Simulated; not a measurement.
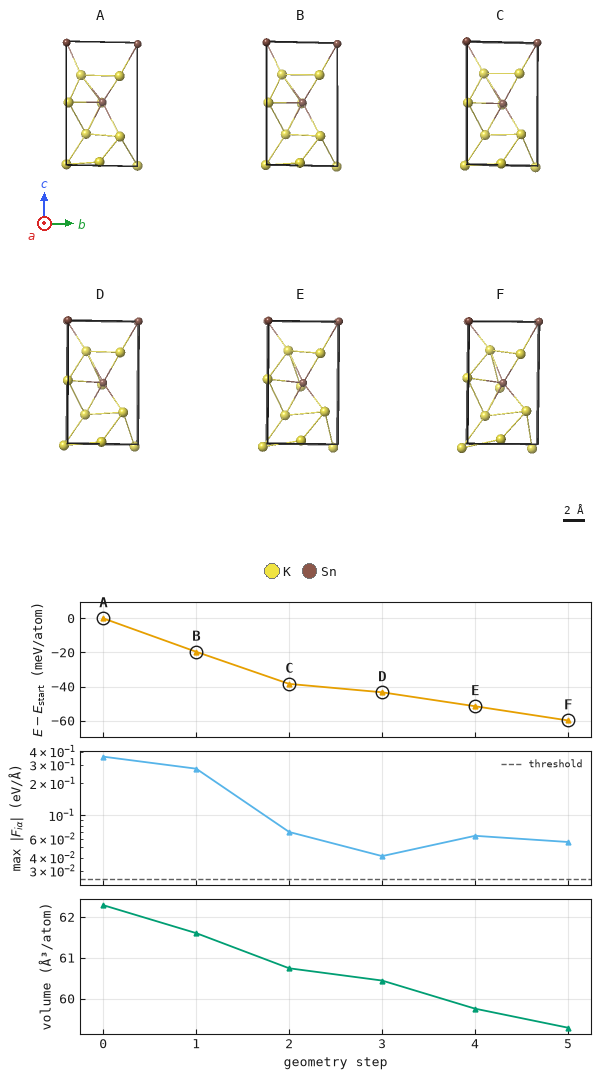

Frames of a relaxation of a crystal of K$_{4}$Sn (a generated structure, set up in P1) (coarse preliminary run), marked on the history of the run. The picture is a ball-and-stick view of the cell of the calculation, seen along the a axis.

These are results of DFT PBE, scalar-relativistic, plane waves, PAW, not measurements. Set-up: plane-wave cutoff 420 eV; k-point mesh 4 × 4 × 2; occupations gaussian; smearing width 0.2 eV; no spin polarisation; cell and atoms relaxed; force threshold 0.025 eV/Å; at most 60 steps.

Question: Describe the path.

Answer: The run was cut off at its time limit before the relaxation converged, so the last structure is only a point on the way. Over 5 geometry steps the energy falls by 59.8 meV per atom. Largest force component: 0.36 eV/Å at the start, 0.056 eV/Å at the end. The pressure goes from 0.01 to −0.06 GPa. The largest move relative to the cell is that of a K atom, 0.89 Å along [0 3 1]. By element the largest moves are K 0.89 Å, Sn 0.31 Å. The volume changes by −4.8 %, with a 7.538 → 7.280 Å (−3.4 %), b 7.425 → 7.274 Å (−2.0 %), c 11.994 → 11.874 Å (−1.0 %), α 90.6° → 89.5°, β 91.2° → 90.5°, γ 111.8° → 109.4°. Near-neighbour distances that change, for instance: K–K 4.840 → 4.263 Å, K–K 4.898 → 4.337 Å, K–K 3.794 → 4.311 Å, K–Sn 4.136 → 3.694 Å. The space group stays P1 (No. 1). From step 0 to 1: a K atom moves most (0.15 Å), volume −1.1 %, energy −19.6 meV per atom. From step 1 to 2: a K atom moves most (0.19 Å), volume −1.4 %, energy −18.8 meV per atom. From step 2 to 3: a K atom moves most (0.20 Å), volume −0.5 %, energy −4.9 meV per atom. From step 3 to 4: K atoms move most (0.20 Å), volume −1.1 %, energy −8.2 meV per atom. From step 4 to 5: K atoms move most (0.19 Å), volume −0.8 %, energy −8.3 meV per atom.

The PBE cell relaxation behind this (10 atoms in its input) was stopped at its time limit after 8.2 min of wall time on one thread of Intel Xeon at 2.7 GHz, with a peak memory of 0.95 GiB. The command was `dft run input.yaml --threads 1 --pin off --max-ram 2560MiB --backend cpu --events-out ev --progress --plain --runs-dir out`. The host was shared, and the program was a development build.
